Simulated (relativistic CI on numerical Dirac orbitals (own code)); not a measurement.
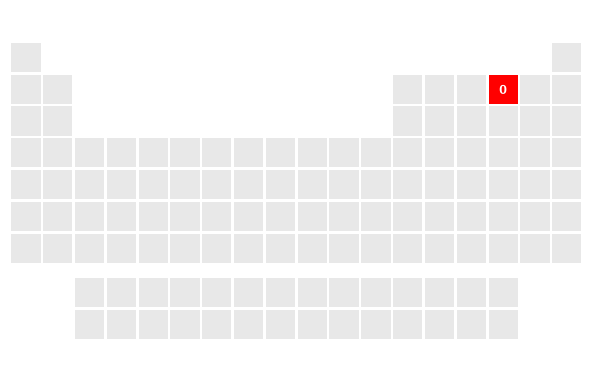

**Figure 1.** The place of oxygen in the periodic table.

# Run report: O³⁺, relativistic CI calculation

O³⁺. Level asked for: Dirac-Coulomb-Breit CI, KLI orbitals optimised for each configuration, model QED (radiative potential, 1s self-energy scaled to tabulated hydrogen-like ionisation energies), numerical settings as typed (relativistic CI on numerical Dirac orbitals, in-house).

## Input file
```
atom O  Z=8  charge=5  electrons=3
nucleus A=16  rms_radius_fm=2.6991
hamiltonian dirac-coulomb  breit=on  qed=on  c_scale=1
orbitals kli  potential=per-configuration
slater_scale 1
correlation none
mixing on
grid step=0.0125 r_max=19.8
scf mixing=0.4 start=green max_iterations=68 tolerance=2e-08 node_fill=0.05
configurations
  [He] 2s2 2p
  [He] 2s 2p2
end
```

Hardware: 1 CPU thread, shared host.

Launched within a batch (the task file carries these settings):
```bash
python <driver script> task.json out
```

The program writes its results to a structured record and prints no log; tables and figures of this report are taken from that record.

## What the run reported

| quantity | value |
| --- | --- |
| outcome | refused by the program |

## Diagnosis

One thing in this input was made wrong on purpose: charge. The program refused the input; the driver noted: configuration [He] 2s2 2p has 5 electrons, the ion has 3.
